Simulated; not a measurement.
**CsPbCl3 (Pm-3m): bands and screening cutoff converge together**

Aim: vary empty bands and screening cutoff apart and together in G0W0 on CsPbCl3 (Pm-3m).

Main program and level: unnamed code; G0W0 on PBE, plane waves, PAW; PAW set soft_1.

**1. Set-up**

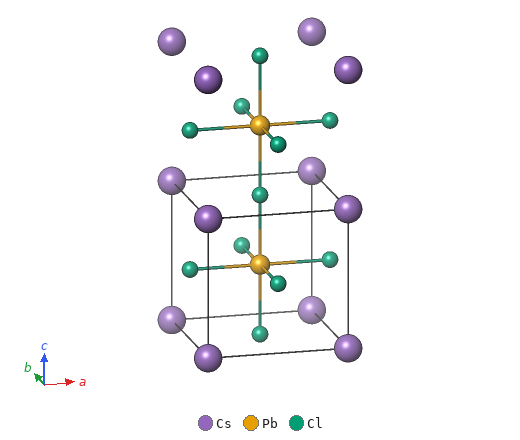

The starting structure, seen slightly off an axis (caesium purple, lead orange, chlorine teal). 1×1×2 cells are drawn. Some periodic images of atoms are drawn too.

As a file:

```cif
data_structure
_symmetry_space_group_name_H-M 'P 1'
_symmetry_Int_Tables_number 1
_cell_length_a 5.6050
_cell_length_b 5.6050
_cell_length_c 5.6050
_cell_angle_alpha 90.000
_cell_angle_beta 90.000
_cell_angle_gamma 90.000
_cell_volume 176.09
loop_
_atom_site_label
_atom_site_type_symbol
_atom_site_fract_x
_atom_site_fract_y
_atom_site_fract_z
_atom_site_occupancy
Cs1 Cs 0.00000 0.00000 0.00000 1
Pb2 Pb 0.50000 0.50000 0.50000 1
Cl3 Cl 0.50000 0.50000 0.00000 1
Cl4 Cl 0.00000 0.50000 0.50000 1
Cl5 Cl 0.50000 0.00000 0.50000 1
```

The cell and positions come from the Crystallography Open Database and are kept as given unless a step says otherwise. Spin-orbit coupling is left out unless a step names it.

**2. 141 empty bands, screening to 50 eV**

Now the one-shot GW correction: screening in the RPA, then the self-energy of the levels asked for. This step takes PAW set soft_1 files.

The input, input.yaml:

```yaml
crystal:
  lattice:
    - [5.605, 0.0, 0.0]
    - [0.0, 5.605, 0.0]
    - [0.0, 0.0, 5.605]
  atoms:
    - { symbol: Cs, position: [0.0, 0.0, 0.0] }
    - { symbol: Pb, position: [0.5, 0.5, 0.5] }
    - { symbol: Cl, position: [0.5, 0.5, 0.0] }
    - { symbol: Cl, position: [0.0, 0.5, 0.5] }
    - { symbol: Cl, position: [0.5, 0.0, 0.5] }
kpoints:
  mp_grid: { grid: [2, 2, 2] }
hamiltonian:
  xc: pbe
  pseudopotentials: { kind: paw, paw: { folder: soft_1 } }
scf:
  occupations: { method: fixed }
gw:
  n_empty_bands: 141
  ecut_chi: 50
  qp_bands: [v2, c2]
  qp_kpoints: band_edges
  screening: { model: contour_deformation }
```

Started as:

```
$ dft run input.yaml --threads 2 --pin off --max-ram 92160MiB --backend cuda --events-out ev --progress --plain --runs-dir out --devices 1 --max-vram 13GiB
```

Numbers of over 12 decimals in the logs are rounded to 6 here.

What it wrote:

```text
GPUs: using 1 of 1 available (devices: 1).
Engine: dft, x86_64-unknown-linux-gnu
Pseudopotentials: kind: paw
Pseudopotential: Cs, paw, valence charge 9, recommended cutoff 420 eV (normal), soft_1/Cs.paw
Pseudopotential: Pb, paw, valence charge 14, recommended cutoff 420 eV (normal), soft_1/Pb.paw
Pseudopotential: Cl, paw, valence charge 7, recommended cutoff 420 eV (normal), soft_1/Cl.paw
Functional definition: PBE
  parameter kappa = 0.804
  parameter beta = 0.066725
  exchange = pbe_x(kappa = kappa, mu = beta*pi^2/3)
  correlation = pbe_c(beta = beta)
device memory: the entry about to start is reckoned to put 1.2 GiB on a device that reports 59.5 GiB free (of which the cap on the GPU budget leaves the run 13.0 GiB)
GPU FFT provider: cuFFT
GPU libraries: cuBLAS 13.8.2, cuFFT 12.4.0, cuSOLVER 12.3.4
Crystal: 5 atoms, lattice volume = 176.087 Å³
Basis set: ecut = 420 eV, 3407 PW (Γ)
Bands: 27, of which v1, the nominal top of the filled ones, is band 22 counted from 1 (21 counted from 0)
Symmetry: 48 space group operations
Space group: Pm-3m (ITA 221), of the structure as read, at distance tolerance 5.6e-5 Å
k-points: 4 of 8
Non-local potential: Cs, projectors of the file, l = 0: 3, l = 1: 2, l = 2: 2, l = 3: 2
Non-local potential: Pb, projectors of the file, l = 0: 2, l = 1: 2, l = 2: 2, l = 3: 1
Non-local potential: Cl, projectors of the file, l = 0: 2, l = 1: 2, l = 2: 1
PAW form: soft (Blöchl's): semilocal exchange-correlation on the pseudo side does not see the compensation charge
PAW one-centre angular grid: Cs, 194 points (default); XC on 64 Gauss nodes
PAW one-centre angular grid: Pb, 590 points (default); XC on 64 Gauss nodes
PAW one-centre angular grid: Cl, 110 points (default); XC on 64 Gauss nodes
Initial density: superposition of atomic densities (chi_scale 0.1, normalization cell, long waves kept (reshape's long-wave potential 0.01 eV rms))
Initial wavefunctions: pseudopotential atomic-orbital guess
GPU buffer pool allocated for 64000 grid points (all kernels)
GPU transforms: local potential and band sums: pruned to the plane-wave sphere, on 40×40×40
Functional: x = pbe(κ = 0.804, μ = 0.219515), c = pbe(β = 0.066725)
SCF iter   1: F=—  HF=-20826.248610 eV  |F-HF|=—  |Δ(HF+E_count)|=         —  Δρ=2.26e-2  dr2=2.02e0  ethr=3.10e-3  ⟨swp⟩=5.2  Hψ=449  notcnv=0  defer=8
preconditioner: auto → Resta (q_TF=auto, 2.165 Å⁻¹)  ε∞=3.0  [insulator: Δε(μ)=1.631 eV  Ē_g=12.668 eV  n_scr=26 (ndim 8)  ℏωp=18.1 eV  f_vac=0.014  ε∞_Penn≈3.0]
SCF iter   2: F=—  HF=-20825.594927 eV  |F-HF|=—  |Δ(HF+E_count)|=   6.54e-1  Δρ=1.17e-2  dr2=7.30e-1  ethr=3.10e-3  ⟨swp⟩=2.5  Hψ=157  notcnv=0  defer=9
SCF iter   3: F=—  HF=-20825.271304 eV  |F-HF|=—  |Δ(HF+E_count)|=   3.24e-1  Δρ=3.33e-3  dr2=3.07e-2  ethr=1.66e-3  ⟨swp⟩=3.5  Hψ=221  notcnv=0  defer=10
SCF iter   4: F=—  HF=-20825.265942 eV  |F-HF|=—  |Δ(HF+E_count)|=   5.36e-3  Δρ=1.09e-3  dr2=3.37e-3  ethr=6.97e-5  ⟨swp⟩=3.5  Hψ=231  notcnv=0  defer=9
SCF iter   5: F=—  HF=-20825.266648 eV  |F-HF|=—  |Δ(HF+E_count)|=   7.06e-4  Δρ=2.02e-4  dr2=6.06e-5  ethr=7.65e-6  ⟨swp⟩=3.0  Hψ=172  notcnv=0  defer=10
SCF iter   6: F=—  HF=-20825.266764 eV  |F-HF|=—  |Δ(HF+E_count)|=   1.16e-4  Δρ=3.42e-5  dr2=2.78e-6  ethr=1.38e-7  ⟨swp⟩=2.0  Hψ=190  notcnv=0  defer=10
SCF iter   7: F=-20825.266767 eV  HF=-20825.266767 eV  |F-HF|=1.55e-8  |Δ(HF+E_count)|=   2.97e-6  Δρ=9.04e-6  dr2=9.88e-8  ethr=2.27e-10  ⟨swp⟩=11.8  Hψ=676  notcnv=0
SCF 1 converged in 7 iterations: F = -20825.266767 eV  dr2 = 9.88e-8
[...]
device memory: the entry about to start is reckoned to put 1.6 GiB on a device that reports 58.5 GiB free (of which the cap on the GPU budget leaves the run 13.0 GiB)
NSCF: frozen V_eff on 4 k-points
[...]
device memory: the entry about to start is reckoned to put 2.7 GiB on a device that reports 58.5 GiB free (of which the cap on the GPU budget leaves the run 13.0 GiB)
NSCF: frozen V_eff on 4 k-points
G₀W₀ screening: q 1/4
[... further progress lines ...]
SCF converged after 7 iterations
Free energy (F): -20825.266767 eV
Harris-Foulkes:  -20825.266767 eV  (|F-HF|=1.55e-8)
Internal energy: -20825.266767 eV  (E = F + TS)
E sigma→0 (E₀):  -20825.266767 eV
Fermi energy:    4.169580 eV
--- Per-component energies (eV) ---
  E_band       = -231.490292
  E_kinetic    = 896.738192
  E_local      = -2608.070242  (includes V_loc(G=0)·N_el)
  E_nonlocal   = 421.551811
  E_hartree    = 982.485111
  E_xc         = -711.642093
  E_vxc        = -629.445856  (∫ρ·V_xc dr)
  E_paw        = -17426.130554  (= ΣΔE_a)
  E_vpaw       = -277.243850  (= ΣTr[D̂ρ^β])
  E_aug_tail   = 0.000312  (compensation charges beyond the density's cutoff)
  E_ewald      = -2380.199303
  E_smearing   = -0.000000  (= −TS)
  E_closure    = -0.000000  (closes the sum)
  Σ components = -20825.266767   (vs F -20825.266767, Δ=0.00e0)
--- Band table (eV) ---
  k-point 0: bands = [... 18 lower, 1.5694, 1.6792, 1.6792, 1.6792, 7.5147, 8.4523, 8.4523, 9.3519, ... 1 higher]
  k-point 1: bands = [... 18 lower, 1.4693, 1.5672, 1.5672, 2.4999, 7.1430, 8.8549, 9.3674, 9.4821, ... 1 higher]
  k-point 2: bands = [... 18 lower, 1.3814, 1.4571, 1.9908, 3.3606, 6.6376, 6.6376, 9.0707, 9.5520, ... 1 higher]
  k-point 3: bands = [... 18 lower, 2.0011, 2.0011, 2.0011, 4.1696, 6.0521, 6.0521, 6.0521, 9.2666, ... 1 higher]
--- G₀W₀: contour deformation, 6 samples at zero and on the imaginary axis and 1 off it, 8 q-points, 141 empty bands' worth ---
  eigenvalues of the whole cell's RPA ε∞ on this k-mesh (on a slab, of 1 + 4πα/V) = 7.6983, 7.6983, 7.6983; static W/v taken at q = 0 is 0.129899
  bands read: the sum over 163 bands ends inside a degenerate multiplet in 2 slots, whose members it reads at an even weight; the widest, k=3: bands 162 to 164 (counted from 1) at 2/3 each
  gw.qp_kpoints: band_edges: 4 of 4 stored k-points solved, in 1 pass; an edge of the gap read off the rows below is read off those points alone
    ik  band        ε_KS         Σx   Σc(E_QP)       V_xc       Z   E_QP_lin       E_QP  E_QP is
     0    21      1.6792   -20.6648     3.6689   -16.2346  0.7291     0.8966     0.9179  root
     0    22      1.6792   -20.6648     3.6689   -16.2346  0.7291     0.8966     0.9179  root
     0    23      7.5147    -3.7055    -3.5141    -7.4143  0.8002     7.7103     7.7093  root
     0    24      8.4523    -3.4629    -3.4173    -7.2812  0.8004     8.8579     8.8533  root
     1    21      1.5672   -20.3550     3.6975   -15.8549  0.7279     0.7404     0.7646  root
     1    22      2.4999   -21.2134     2.9050   -17.8263  0.7443     2.0105     2.0178  root
     1    23      7.1430    -9.1831    -3.5212   -13.5985  0.7695     8.0655     8.0373  root
     1    24      8.8549    -4.4355    -3.5424    -8.4362  0.7935     9.3193     9.3132  root
     2    21      1.9908   -20.8870     3.6518   -16.4737  0.7313     1.2086     1.2294  root
     2    22      3.3606   -21.0463     2.4766   -18.2265  0.7533     3.0141     3.0174  root
     2    23      6.6376    -8.4600    -3.4650   -12.7323  0.7748     7.4664     7.4449  root
     2    24      6.6376    -8.4600    -3.4650   -12.7323  0.7748     7.4664     7.4449  root
     3    21      2.0011   -20.9257     3.6565   -16.5090  0.7313     1.2201     1.2408  root
     3    22      4.1696   -21.0698     2.1584   -18.6974  0.7594     3.9544     3.9555  root
     3    23      6.0521    -7.5639    -3.4222   -11.6775  0.7809     6.7582     6.7434  root
     3    24      6.0521    -7.5639    -3.4222   -11.6775  0.7809     6.7582     6.7434  root
```

The job ended after 7.9 s (1 × NVIDIA H100 80GB HBM3 (shared by 6 runs) with 2 threads of AMD EPYC 7R13 (Zen 3), shared host; peak memory 1.1 GiB).

In the SCF lines HF is the Harris–Foulkes energy and dr2 the Hartree energy of the density residual, in eV; the loop may stop once dr2 is under the threshold and the program's other checks hold. Hψ counts applications of the Hamiltonian.

Numbers from this step:

```yaml
bands_summed: 163
rpa_eps_infinity_on_this_mesh_eigenvalues: 7.698, 7.698, 7.698
plane_waves_in_the_screening_matrix: 147
q_points_in_the_mesh: 8
g0w0_gap_on_the_mesh: 2.788 eV
k_of_the_valence_top: -0.5, -0.5, -0.5
k_of_the_conduction_bottom: -0.5, -0.5, -0.5
starting_gap_on_the_mesh: 1.883 eV
z_at_the_valence_top: 0.7594
z_at_the_conduction_bottom: 0.7809
least_direct_g0w0_gap_on_the_computed_points: 2.788 eV
```

The gap on the mesh goes from 1.88 eV to 2.79 eV, a correction of +0.91 eV. Between the two edge states, bare exchange in place of the xc potential would open the gap by 6.49 eV, and correlation takes back 5.58 eV.

**3. 734 empty bands, screening to 50 eV**

input.yaml: that of step 2 with these lines changed.

```diff
@@ -19,3 +19,3 @@
 gw:
-  n_empty_bands: 141
+  n_empty_bands: 734
   ecut_chi: 50
```

What it wrote:

```text
GPUs: using 1 of 1 available (devices: 1).
[...]
GPU FFT provider: cuFFT
GPU libraries: cuBLAS 13.8.2, cuFFT 12.4.0, cuSOLVER 12.3.4
Crystal: 5 atoms, lattice volume = 176.087 Å³
Basis set: ecut = 420 eV, 3407 PW (Γ)
Bands: 27, of which v1, the nominal top of the filled ones, is band 22 counted from 1 (21 counted from 0)
Symmetry: 48 space group operations
[...]
k-points: 4 of 8
[...]
1    24      8.8549    -4.4355    -3.6987    -8.4362  0.7924     9.1595     9.1569  root
[...]
3    21      2.0011   -20.9257     3.5403   -16.5090  0.7313     1.0957     1.1247  root
     3    22      4.1696   -21.0698     1.9197   -18.6974  0.7589     3.7111     3.7168  root
     3    23      6.0521    -7.5639    -3.6541   -11.6775  0.7800     6.5176     6.5116  root
     3    24      6.0521    -7.5639    -3.6541   -11.6775  0.7800     6.5176     6.5116  root
[key lines of the parts left out:]
SCF converged after 7 iterations
Free energy (F): -20825.266767 eV
Fermi energy:    4.169580 eV
```

The job ended after 9.5 s (1 × NVIDIA H100 80GB HBM3 (shared by 6 runs) with 2 threads; peak memory 1.4 GiB; 13 s of CPU time).

Numbers from this step:

```
bands summed                                 : 756
RPA ε∞ on this mesh (eigenvalues)            : 7.725, 7.725, 7.725
plane waves in the screening matrix          : 147
G0W0 gap on the mesh                         : 2.795 eV
k of the valence top                         : -0.5, -0.5, -0.5
k of the conduction bottom                   : -0.5, -0.5, -0.5
starting gap on the mesh                     : 1.883 eV
least direct G0W0 gap on the computed points : 2.795 eV
```

Against the run with 2×2×2 mesh, 141 empty bands, screening to 50 eV, PAW set soft_1 files, the gap moves by +0.007 eV.

**4. 399 empty bands, screening to 100 eV**

Another rung: the empty bands reach about as high as the screening cutoff, so the two stay in balance.

input.yaml: that of step 3 with these lines changed.

```diff
@@ -19,4 +19,4 @@
 gw:
-  n_empty_bands: 734
-  ecut_chi: 50
+  n_empty_bands: 399
+  ecut_chi: 100
   qp_bands: [v2, c2]
```

What it wrote:

```text
GPUs: using 1 of 1 available (devices: 1).
[...]
GPU FFT provider: cuFFT
GPU libraries: cuBLAS 13.8.2, cuFFT 12.4.0, cuSOLVER 12.3.4
Crystal: 5 atoms, lattice volume = 176.087 Å³
Basis set: ecut = 420 eV, 3407 PW (Γ)
Bands: 27, of which v1, the nominal top of the filled ones, is band 22 counted from 1 (21 counted from 0)
Symmetry: 48 space group operations
[...]
k-points: 4 of 8
[...]
1    24      8.8549    -4.4355    -3.6820    -8.4362  0.7921     9.1764     9.1736  root
[...]
3    21      2.0011   -20.9257     3.3907   -16.5090  0.7245     0.9334     0.9751  root
     3    22      4.1696   -21.0698     1.7370   -18.6974  0.7528     3.5223     3.5342  root
     3    23      6.0521    -7.5639    -3.6737   -11.6775  0.7787     6.4974     6.4920  root
     3    24      6.0521    -7.5639    -3.6737   -11.6775  0.7787     6.4974     6.4920  root
[key lines of the parts left out:]
SCF converged after 7 iterations
Free energy (F): -20825.266767 eV
Fermi energy:    4.169580 eV
```

The job ended after 6.3 s (1 × NVIDIA H100 80GB HBM3 (shared by 6 runs) with 2 threads; peak memory 1.3 GiB).

The G0W0 gap on the mesh is 2.958 eV.

**5. 2077 empty bands, screening to 100 eV**

input.yaml: that of step 4 with these lines changed.

```diff
@@ -19,3 +19,3 @@
 gw:
-  n_empty_bands: 399
+  n_empty_bands: 2077
   ecut_chi: 100
```

What it wrote:

```text
GPUs: using 1 of 1 available (devices: 1).
[...]
GPU FFT provider: cuFFT
GPU libraries: cuBLAS 13.8.2, cuFFT 12.4.0, cuSOLVER 12.3.4
Crystal: 5 atoms, lattice volume = 176.087 Å³
Basis set: ecut = 420 eV, 3407 PW (Γ)
Bands: 27, of which v1, the nominal top of the filled ones, is band 22 counted from 1 (21 counted from 0)
Symmetry: 48 space group operations
[...]
k-points: 4 of 8
[...]
1    24      8.8549    -4.4355    -3.7424    -8.4362  0.7919     9.1150     9.1132  root
[...]
3    21      2.0011   -20.9257     3.3096   -16.5090  0.7244     0.8439     0.8940  root
     3    22      4.1696   -21.0698     1.5718   -18.6974  0.7524     3.3489     3.3689  root
     3    23      6.0521    -7.5639    -3.7786   -11.6775  0.7785     6.3901     6.3871  root
     3    24      6.0521    -7.5639    -3.7786   -11.6775  0.7785     6.3901     6.3871  root
[key lines of the parts left out:]
SCF converged after 7 iterations
Free energy (F): -20825.266767 eV
Fermi energy:    4.169580 eV
```

Wall time 54 s (1 × NVIDIA H100 80GB HBM3 (shared by 6 runs) with 2 threads); peak memory 2.5 GiB.

The G0W0 gap on the mesh is 3.018 eV.

**6. 141 empty bands, screening to 150 eV**

input.yaml: that of step 5 with these lines changed.

```diff
@@ -19,4 +19,4 @@
 gw:
-  n_empty_bands: 2077
-  ecut_chi: 100
+  n_empty_bands: 141
+  ecut_chi: 150
   qp_bands: [v2, c2]
```

What it wrote:

```text
GPUs: using 1 of 1 available (devices: 1).
[...]
GPU FFT provider: cuFFT
GPU libraries: cuBLAS 13.8.2, cuFFT 12.4.0, cuSOLVER 12.3.4
Crystal: 5 atoms, lattice volume = 176.087 Å³
Basis set: ecut = 420 eV, 3407 PW (Γ)
Bands: 27, of which v1, the nominal top of the filled ones, is band 22 counted from 1 (21 counted from 0)
Symmetry: 48 space group operations
[...]
k-points: 4 of 8
[...]
1    24      8.8549    -4.4355    -3.5167    -8.4362  0.7932     9.3458     9.3389  root
[...]
3    21      2.0011   -20.9257     3.6110   -16.5090  0.7241     1.1718     1.1953  root
     3    22      4.1696   -21.0698     2.0368   -18.6974  0.7527     3.8309     3.8339  root
     3    23      6.0521    -7.5639    -3.3942   -11.6775  0.7800     6.7875     6.7715  root
     3    24      6.0521    -7.5639    -3.3942   -11.6775  0.7800     6.7875     6.7715  root
[key lines of the parts left out:]
SCF converged after 7 iterations
Free energy (F): -20825.266767 eV
Fermi energy:    4.169580 eV
```

Run time: 5.8 s. Hardware: 1 × NVIDIA H100 80GB HBM3 (shared by 6 runs) with 2 threads; peak memory 1.4 GiB.

The G0W0 gap on the mesh is 2.938 eV.

(Part 1 of 2 ends here.)

[Paths, hosts, dates, memory and timing lines, banners, echoed tables and standing remarks are left out of the program output.]

[Logs are printed without paths, hosts, clocks, repeated set-up lines and the standing remarks that a program may print on its own settings, such as how far it seeks lower states.]

[Runs of the session that timed out or met a known fault of the program may be left out.]

[Cells called generated may have been cut or substituted from an entry of the Crystallography Open Database or the Materials Project.]

[Hosts, paths, dates, database ids (printed as entryN), source tags and the programs' standing remarks are cut or masked in the printed files.]
